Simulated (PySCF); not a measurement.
**Geometry relaxation, with input and output: C4H10S**

- system: C4H10S, SMILES CCCCS
- method: PBE0-D3(BJ)/def2-SVP geometry optimisation from a GFN2-xTB Hessian, gas phase (PySCF 2.14.0)

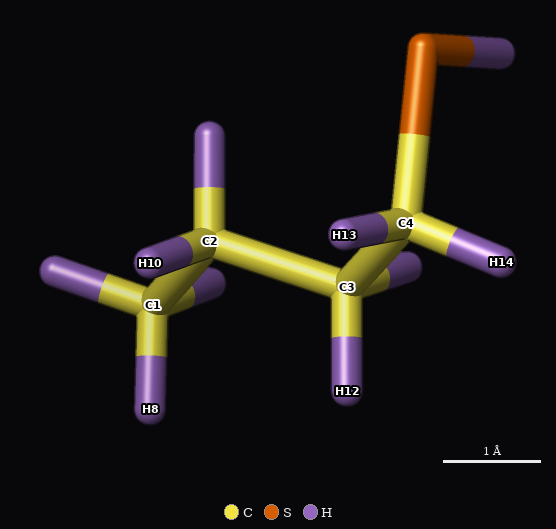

Figure 1. The structure as given in the input (stick view, seen at a tilt; atoms are numbered from 1 in the order of the input).

Input:
```
{"job": {"kind": "geom", "xc": "PBE0", "basis": "def2-SVP", "d3": "d3bj", "grid": 1, "maxiter": 40}, "charge": 0, "multiplicity": 1}
C     -2.013483    -0.578244     0.127192
C     -0.776470     0.021537    -0.527929
C      0.350499     0.232207     0.479939
C      1.601289     0.816890    -0.156891
S      2.351637    -0.289758    -1.404155
H     -1.780725    -1.542797     0.573501
H     -2.801050    -0.722567    -0.608153
H     -2.389771     0.078622     0.908881
H     -0.426731    -0.640488    -1.322706
H     -1.032835     0.980252    -0.984558
H      0.596084    -0.721183     0.956003
H      0.016857     0.918013     1.263678
H      1.370710     1.730735    -0.704009
H      2.364535     1.033389     0.591237
H      2.565040    -1.308618    -0.573408
```

The first line tells a small driver script what to run in PySCF; the rest is the geometry in Å.

Machine: 1 CPU thread, shared host.

Run as:
```bash
OMP_NUM_THREADS=1 python <driver script> task.json out
```

Log:
```
step      E/eV     max force
  0    -15131.57100   0.8819
  1    -15131.62152   0.1340
  2    -15131.62125   0.0998
  3    -15131.62218   0.0103
```

Trajectory as extended XYZ (Å, eV, eV/Å), 4 frames, from step=0 to step=3:
```
15
Properties=species:S:1:pos:R:3:forces:R:3 step=0 energy=-15131.57100
C    -2.0135   -0.5782    0.1272    0.4620   0.3080  -0.3910
C    -0.7765    0.0215   -0.5279   -0.1660  -0.2880   0.8130
C     0.3505    0.2322    0.4799   -0.0300   0.2880  -0.8330
C     1.6013    0.8169   -0.1569    0.0240  -0.7840   0.0150
S     2.3516   -0.2898   -1.4042   -0.0120   0.4690  -0.4160
H    -1.7807   -1.5428    0.5735    0.0310  -0.4180   0.2140
H    -2.8010   -0.7226   -0.6082   -0.4050  -0.1040  -0.2330
H    -2.3898    0.0786    0.9089   -0.2300   0.2150   0.3610
H    -0.4267   -0.6405   -1.3227    0.1530  -0.0980  -0.2900
H    -1.0328    0.9803   -0.9846   -0.0400   0.3170  -0.2350
H     0.5961   -0.7212    0.9560    0.0740  -0.2610   0.2480
H     0.0169    0.9180    1.2637   -0.1250   0.1620   0.3330
H     1.3707    1.7307   -0.7040   -0.0250   0.3650  -0.1370
H     2.3645    1.0334    0.5912    0.1840   0.2290   0.2190
H     2.5650   -1.3086   -0.5734    0.1060  -0.4000   0.3310
15
Properties=species:S:1:pos:R:3:forces:R:3 step=1 energy=-15131.62152
C    -2.0370   -0.5748    0.1317    0.0050   0.0060  -0.0040
C    -0.8044    0.0255   -0.5194    0.0440   0.0080   0.0050
C     0.3448    0.2323    0.4564   -0.0110  -0.0080  -0.0210
C     1.6137    0.7882   -0.1701    0.0240  -0.0240  -0.0060
S     2.4032   -0.2926   -1.4085    0.0150  -0.1000   0.0740
H    -1.8160   -1.5634    0.5631   -0.0070  -0.0300   0.0190
H    -2.8526   -0.7041   -0.5939   -0.0370  -0.0090  -0.0170
H    -2.4130    0.0640    0.9460   -0.0210   0.0090   0.0270
H    -0.4562   -0.6212   -1.3414    0.0050   0.0020  -0.0190
H    -1.0605    0.9954   -0.9810    0.0040   0.0090  -0.0210
H     0.5788   -0.7243    0.9579   -0.0030   0.0060   0.0240
H     0.0282    0.9258    1.2565    0.0020  -0.0030   0.0160
H     1.3954    1.7155   -0.7247    0.0210   0.0080   0.0130
H     2.3578    1.0410    0.6000   -0.0110   0.0260  -0.0050
H     2.7135   -1.2992   -0.5540   -0.0300   0.1000  -0.0840
15
Properties=species:S:1:pos:R:3:forces:R:3 step=2 energy=-15131.62125
C    -2.0319   -0.5799    0.1295   -0.0130  -0.0100   0.0140
C    -0.7945    0.0169   -0.5194   -0.0060   0.0180  -0.0250
C     0.3466    0.2415    0.4612    0.0140  -0.0250   0.0270
C     1.6203    0.7932   -0.1612   -0.0100   0.0420  -0.0200
S     2.3952   -0.2750   -1.4186   -0.0270   0.0660  -0.0470
H    -1.8135   -1.5646    0.5742   -0.0010   0.0070  -0.0030
H    -2.8441   -0.7202   -0.5998    0.0060   0.0030  -0.0010
H    -2.4175    0.0651    0.9359    0.0000   0.0010  -0.0030
H    -0.4384   -0.6381   -1.3320    0.0000   0.0050   0.0030
H    -1.0496    0.9797   -0.9985    0.0040  -0.0150   0.0040
H     0.5798   -0.7066    0.9816   -0.0080   0.0240  -0.0130
H     0.0226    0.9438    1.2515    0.0060  -0.0070  -0.0070
H     1.4121    1.7325   -0.7009    0.0020  -0.0240   0.0110
H     2.3660    1.0334    0.6115    0.0000  -0.0070   0.0050
H     2.6425   -1.3136   -0.5964    0.0310  -0.0780   0.0540
15
Properties=species:S:1:pos:R:3:forces:R:3 step=3 energy=-15131.62218
C    -2.0373   -0.5750    0.1308    0.0020  -0.0050  -0.0010
C    -0.7972    0.0160   -0.5193   -0.0080   0.0050   0.0000
C     0.3458    0.2352    0.4608    0.0040   0.0020   0.0030
C     1.6175    0.7905   -0.1627   -0.0090  -0.0010  -0.0050
S     2.3930   -0.2761   -1.4212    0.0030  -0.0030   0.0020
H    -1.8224   -1.5589    0.5787    0.0000   0.0030  -0.0010
H    -2.8491   -0.7148   -0.5989    0.0020   0.0020  -0.0010
H    -2.4215    0.0739    0.9347    0.0000   0.0040   0.0010
H    -0.4445   -0.6407   -1.3318    0.0010  -0.0010  -0.0010
H    -1.0482    0.9794   -0.9985    0.0000  -0.0030   0.0010
H     0.5798   -0.7146    0.9755   -0.0010  -0.0020  -0.0010
H     0.0239    0.9338    1.2549    0.0000   0.0010  -0.0010
H     1.4062    1.7285   -0.7020   -0.0010  -0.0030   0.0000
H     2.3636    1.0321    0.6089    0.0050  -0.0020   0.0040
H     2.6861   -1.3013   -0.5912    0.0010   0.0020   0.0010
```

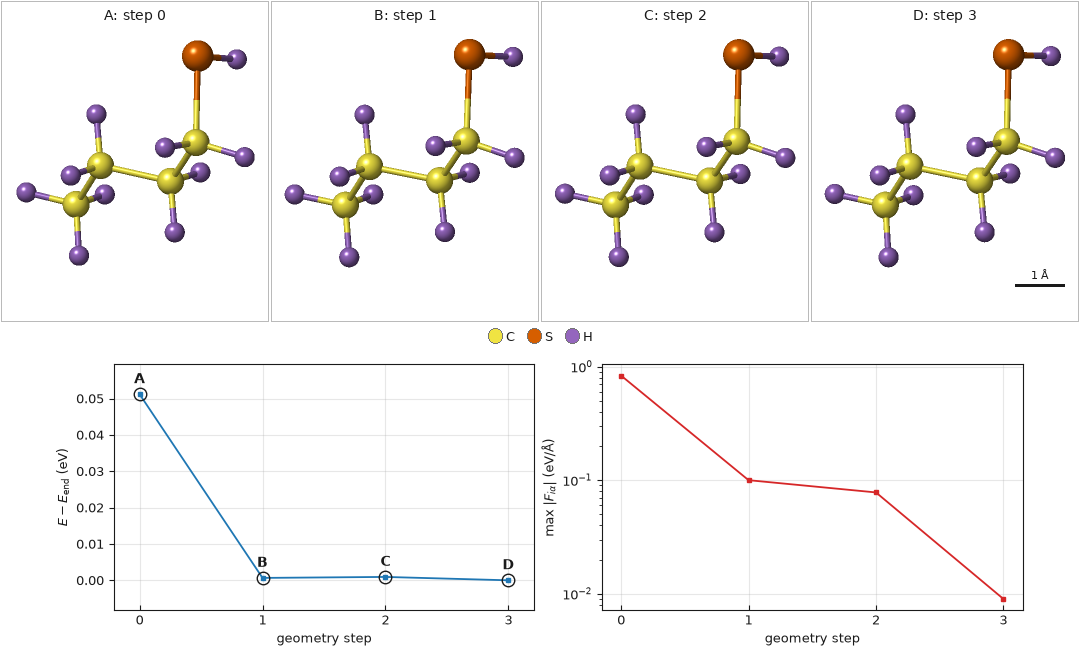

Figure 2. Frames of the relaxation (ball-and-stick view, seen at a tilt) above the curves, on which the letters mark them (steps are counted from 0).

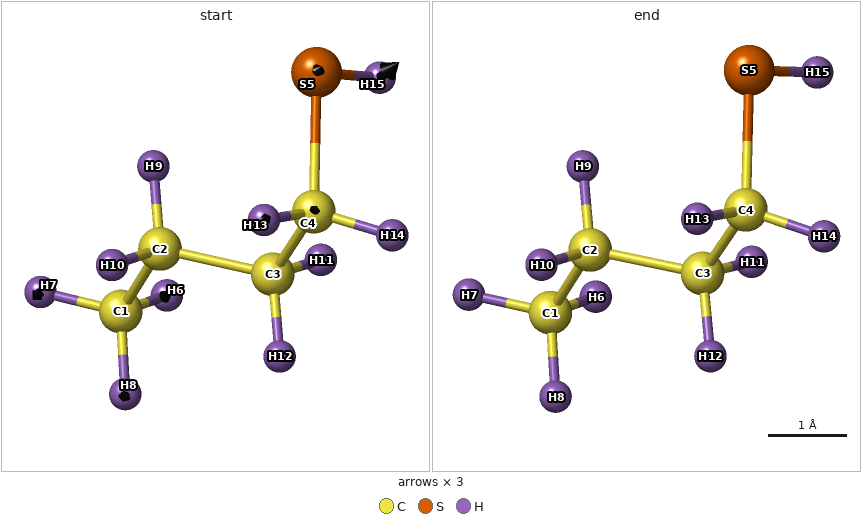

Figure 3. Before (left) and after (right) the relaxation, at one scale (ball-and-stick view, seen at a tilt). The black arrows give the displacements, magnified 3 times. The atom that moves furthest after the best rigid fit is H15 (0.12 Å). Largest moves by element: H 0.12 Å, S 0.05 Å, C 0.03 Å. Among the contacts that change: S5–H15 1.332 → 1.351 Å, C1–H6 1.088 → 1.102 Å, C3–H11 1.094 → 1.105 Å, C4–S5 1.829 → 1.823 Å. Among the angles that change: H13–C4–H14 109.0° → 106.6°, C3–C4–S5 113.0° → 115.2°, C2–C3–C4 112.6° → 114.6°. Over 3 geometry steps the energy falls by 0.051 eV. Largest force component: 0.83 eV/Å at the start, 0.009 eV/Å at the end. (Atoms are counted from 1 in the order of the input.)

Key numbers:

```tsv
quantity	value
outcome	converged
total energy	−556.076863 hartree
wall time	19 s
peak memory	0.5 GiB
```

Hardware: one thread of Arm Neoverse V2. The machine was shared with other jobs.
